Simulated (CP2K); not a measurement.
# AM1 run of C2H7BO (SMILES CBCO)

What is the vertical electron affinity of C2H7BO at AM1? 

Program for the calculation: CP2K 2026.2.

3 further runs of the same task are left out: 3 set aside as unsound or not needed.

## 1. The structure to begin with

C2H7BO: 11 atoms, total charge 0, spin state singlet. As SMILES, `CBCO`. The coordinates come from a GFN2-xTB relaxation. This is one conformer, not always the lowest.

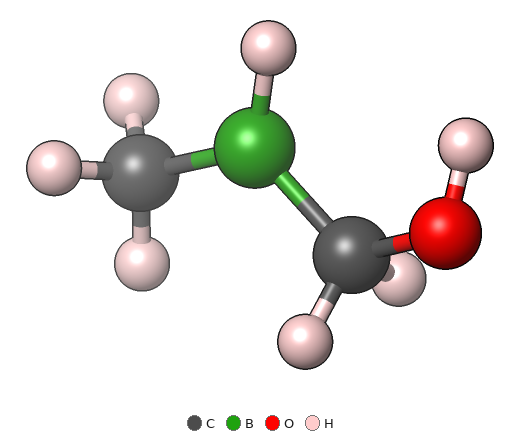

The structure, seen from a chosen angle (carbon dark grey, boron green, oxygen red, hydrogen pink).

## 2. A single-point energy at AM1

File molecule.xyz:

```xyz
11

C     -0.551530     1.516100     0.204960
B     -0.219160     0.145860    -0.481310
C      0.550960    -0.965990     0.319850
O      0.973080    -2.130940    -0.383710
H     -1.599580     1.785250     0.083750
H     -0.310780     1.560600     1.264270
H      0.009390     2.309360    -0.290340
H     -0.563690    -0.054390    -1.585960
H     -0.089540    -1.281820     1.165120
H      1.458560    -0.571030     0.789860
H      0.342280    -2.313000    -1.086480
```

File job.inp:

```
&GLOBAL
    PROJECT_NAME job
    RUN_TYPE ENERGY
    PRINT_LEVEL MEDIUM
&END GLOBAL

&FORCE_EVAL
    METHOD QS
    &DFT
        CHARGE 0
        MULTIPLICITY 1
        &QS
            METHOD AM1
            EPS_DEFAULT 1.0E-10
            &SE
                &COULOMB
                    CUTOFF [angstrom] 50
                    RC_RANGE [angstrom] 0
                &END COULOMB
                &EXCHANGE
                    CUTOFF [angstrom] 50
                    RC_RANGE [angstrom] 0
                &END EXCHANGE
            &END SE
        &END QS
        &POISSON
            PERIODIC NONE
            POISSON_SOLVER ANALYTIC
        &END POISSON
        ! self-consistent field
        &SCF
            SCF_GUESS ATOMIC
            EPS_SCF 1.0E-06
            MAX_SCF 100
            ADDED_MOS 8
            &DIAGONALIZATION
                ALGORITHM STANDARD
            &END DIAGONALIZATION
            &MIXING
                METHOD DIRECT_P_MIXING
                ALPHA 0.4
            &END MIXING
        &END SCF
        ! extra output
        &PRINT
            &MOMENTS
                PERIODIC F
                REFERENCE COM
                MAX_MOMENT 1
            &END MOMENTS
            &MO ON
                ENERGIES T
                OCCUPATION_NUMBERS T
                NDIGITS 6
                &EACH
                    QS_SCF 0
                &END EACH
                ADD_LAST NUMERIC
            &END MO
            &HIRSHFELD OFF
            &END HIRSHFELD
        &END PRINT
    &END DFT
    &SUBSYS
        ! box in angstrom
        &CELL
            ABC [angstrom] 15.1 16.6 14.9
            PERIODIC NONE
        &END CELL
        &TOPOLOGY
            COORD_FILE_NAME molecule.xyz
            COORD_FILE_FORMAT XYZ
            &CENTER_COORDINATES
            &END CENTER_COORDINATES
        &END TOPOLOGY
    &END SUBSYS
&END FORCE_EVAL
```

On the command line:

```
$ OMP_NUM_THREADS=1 cp2k.psmp job.inp > job.out
```

Log:

```text
CP2K| version string:                                       CP2K version 2026.2
[...]
 GLOBAL| Method name                                                        CP2K
[...]
 GLOBAL| Run type                                                         ENERGY
[...]
                             - Atoms:                                         11
[...]
                             - Spherical basis functions:                     23
[...]
 Number of electrons:                                                         24
[...]
     1 P_Mix/Diag. 0.40E+00    0.0     0.83862800       -20.3124304402 -2.03E+01
[...]
    16 DIIS/Diag.  0.16E-06    0.0     0.00000022       -27.2873062014 -1.61E-12
  *** SCF run converged in    16 steps ***
  Core-core repulsion energy [eV]:                           1463.19181129837989
  Core Hamiltonian energy [eV]:                             -1164.21819050184513
  Two-electron integral energy [eV]:                        -2082.99796850612029
  Electronic energy [eV]:                                   -2205.71717475490550
  Total energy [eV]:                                         -742.52536345652550
  Atomic reference energy [eV]:                               740.32706999200661
  Heat of formation [kcal/mol]:                               -50.69385560355323
[...]
 SE_DIPOLE| Moment [Debye]          1.30500496      -1.40141956      -0.05337233
 SE_DIPOLE| Derivative [a.u.]       0.00000000       0.00000000       0.00000000
 ENERGY| Total FORCE_EVAL ( QS ) energy [hartree]            -27.287306201357410
[...]
```

Run time: 0.86 s. Hardware: 1 thread of AMD EPYC 9R45 (Zen 5), shared host; peak memory 0.19 GiB.

## 3. The doublet anion

molecule.xyz is that of step 2.

File qs.inp:

```
&GLOBAL
  PROJECT_NAME qs
  RUN_TYPE ENERGY
  PRINT_LEVEL MEDIUM
&END GLOBAL

&FORCE_EVAL
  METHOD QS
  &DFT
    CHARGE -1
    MULTIPLICITY 2
    LSD T
    &QS
      METHOD AM1
      EPS_DEFAULT 1.0E-10
      &SE
        &COULOMB
          CUTOFF [angstrom] 50
          RC_RANGE [angstrom] 0
        &END COULOMB
        &EXCHANGE
          CUTOFF [angstrom] 50
          RC_RANGE [angstrom] 0
        &END EXCHANGE
      &END SE
    &END QS
    &POISSON
      PERIODIC NONE
      POISSON_SOLVER ANALYTIC
    &END POISSON
    &SCF
      SCF_GUESS ATOMIC
      EPS_SCF 1.0E-06
      MAX_SCF 30
      &OT ON
        MINIMIZER DIIS
        PRECONDITIONER FULL_SINGLE_INVERSE
      &END OT
      &OUTER_SCF
        EPS_SCF 1.0E-06
        MAX_SCF 5
      &END OUTER_SCF
    &END SCF
    &PRINT
      &MOMENTS
        PERIODIC F
        REFERENCE COM
        MAX_MOMENT 1
      &END MOMENTS
      &MO_CUBES
        NLUMO 5
        NHOMO -1
        WRITE_CUBE F
      &END MO_CUBES
      &HIRSHFELD OFF
      &END HIRSHFELD
    &END PRINT
  &END DFT
  &SUBSYS
    &CELL
      ABC [angstrom] 15.1 16.6 14.9
      PERIODIC NONE
    &END CELL
    &TOPOLOGY
      COORD_FILE_NAME molecule.xyz
      COORD_FILE_FORMAT XYZ
      &CENTER_COORDINATES
      &END CENTER_COORDINATES
    &END TOPOLOGY
  &END SUBSYS
&END FORCE_EVAL
```

On the command line:

```
$ OMP_NUM_THREADS=1 cp2k.psmp -i qs.inp -o qs.out
```

Log:

```text
CP2K| version string:                                       CP2K version 2026.2
[...]
 GLOBAL| Method name                                                        CP2K
[...]
 GLOBAL| Run type                                                         ENERGY
[...]
                             - Atoms:                                         11
[...]
                             - Spherical basis functions:                     23
[...]
 Number of electrons:                                                         13
[...]
     1 OT DIIS     0.80E-01    0.0     0.16986899       -21.7737416219 -2.18E+01
[...]
     7 OT DIIS     0.80E-01    0.0     0.00000083       -27.2511766912 -6.81E-10
  *** SCF run converged in     7 steps ***
  Core-core repulsion energy [eV]:                           1463.19181129837989
  Core Hamiltonian energy [eV]:                             -1175.87510269689551
  Two-electron integral energy [eV]:                        -2057.71787617766495
  Electronic energy [eV]:                                   -2204.73404078572821
  Total energy [eV]:                                         -741.54222948734798
  Atomic reference energy [eV]:                               740.32706999200661
  Heat of formation [kcal/mol]:                               -28.02224588590302
[...]
 SE_DIPOLE| Moment [Debye]         -0.49572821       1.50527237      -1.04613657
 SE_DIPOLE| Derivative [a.u.]       0.00000000       0.00000000       0.00000000
 *** WARNING in qs_scf_post_se.F:140 :: Printing of MO cube files not ***
 *** implemented for Semi-Empirical method.                           ***
 ENERGY| Total FORCE_EVAL ( QS ) energy [hartree]            -27.251176691209743
[...]
```

It took 1.7 s on 1 thread of AMD EPYC 9R45 (Zen 5), shared host; peak memory 0.19 GiB.

## 4. What came out

At AM1:

```
                                         quantity           value
                     singlet C2H7BO: total energy    -27.28731 Eh
                    singlet C2H7BO: dipole moment          1.92 D
                      singlet C2H7BO: HOMO energy       -10.66 eV
                      singlet C2H7BO: LUMO energy         1.31 eV
                    singlet C2H7BO: HOMO–LUMO gap        11.96 eV
                singlet C2H7BO: heat of formation  -50.7 kcal/mol
                      doublet anion: total energy    -27.25118 Eh
                 doublet anion: heat of formation  -28.0 kcal/mol
vertical electron affinity (to the doublet anion)       -0.983 eV
```

**Reading.** The anion lies 0.98 eV (22.7 kcal/mol) above the neutral: the electron isn't bound at this level.
